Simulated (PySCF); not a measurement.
## Electronic structure of C$_{3}$H$_{11}$NOSi in real space

Input file:

```
{"job": {"kind": "nmr", "xc": "PBE0", "basis": "pcSseg-1", "pop": false}, "charge": 0, "multiplicity": 1}
C      1.223500     0.436500    -0.744900
N      0.374500    -0.009100     0.330900
C      1.191900    -0.615200     1.359100
Si    -1.284200    -0.443000     0.069000
C     -2.054300     1.117900    -0.828000
O     -1.932600    -0.793300     1.547600
H      1.985300     1.191200    -0.419800
H      1.677000    -0.441200    -1.217800
H      0.583300     0.900600    -1.551900
H      2.069600    -0.065700     1.525100
H      1.429300    -1.741000     1.234900
H      0.657700    -0.594600     2.309000
H     -1.444100    -1.664700    -0.648900
H     -2.122900     1.075300    -1.885800
H     -3.033100     1.296700    -0.379600
H     -1.421100     1.994900    -0.635100
H     -2.004400    -0.042000     2.133100
```

Run with:

```sh
OMP_NUM_THREADS=1 python probes_run.py task.json out
```

Geometry: GFN2-xTB, MD frame at 250 fs, 300 K.

The calculation used PySCF 2.14.0, PBE0/pcSseg-1, SCF density, gas phase, non-relativistic.

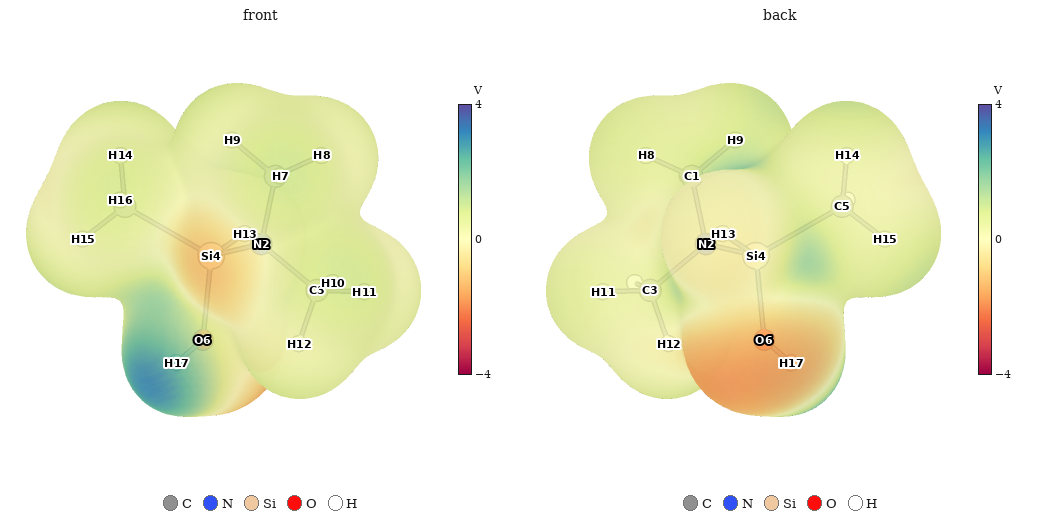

Figure 1. The electrostatic potential painted on the density surface at 0.004 e/bohr³, seen from the front and from behind; red is negative and blue positive.

Question: Describe the electrostatic potential map.

Answer: The most negative region (about −1.8 V, or −42 kcal/mol for a unit charge) lies over O6, the most positive (about +3.0 V, or +69 kcal/mol for a unit charge) over H17. O6 is a likely acceptor of a hydrogen bond.

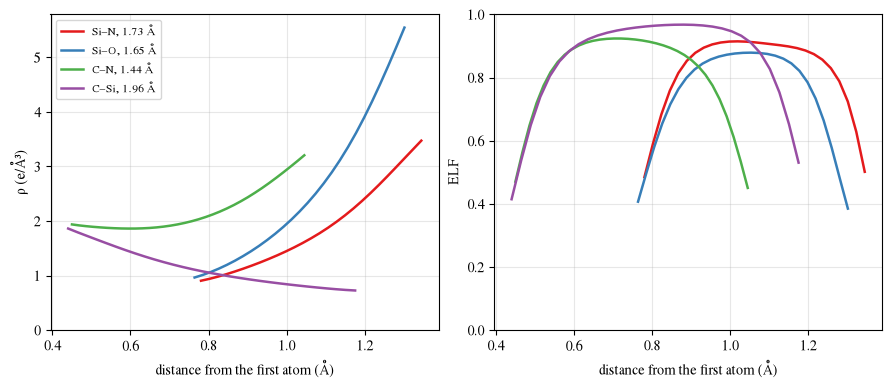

Figure 2. Total electron density and ELF along straight lines between neighbouring atoms. The curves leave out the atomic cores.

Question: What kind of bonding do the profiles show?

Answer: Si–N (1.73 Å): the density is about 1.1 e/Å³ at the midpoint; the ELF peaks at about 0.90 between the atoms, as expected for a shared but strongly polarised pair.
Si–O (1.65 Å): ρ at the midpoint is about 1.1 e/Å³; the ELF peaks at about 0.90 between the atoms, as expected for a shared but strongly polarised pair.
C–N (1.44 Å): the density is about 1.9 e/Å³ at the midpoint; the ELF peaks at about 0.90 between the atoms; a covalent bond.
C–Si (1.96 Å): the density is about 0.86 e/Å³ at the midpoint; the ELF peaks at about 0.95 between the atoms (a covalent bond).

The PBE0/pcSseg-1 NMR shielding run behind this (17 atoms in its input) took 26 s of wall time on one thread of Intel Xeon Platinum 8488C, with a peak memory of 0.75 GiB. The host was shared with other jobs, which can slow a run.
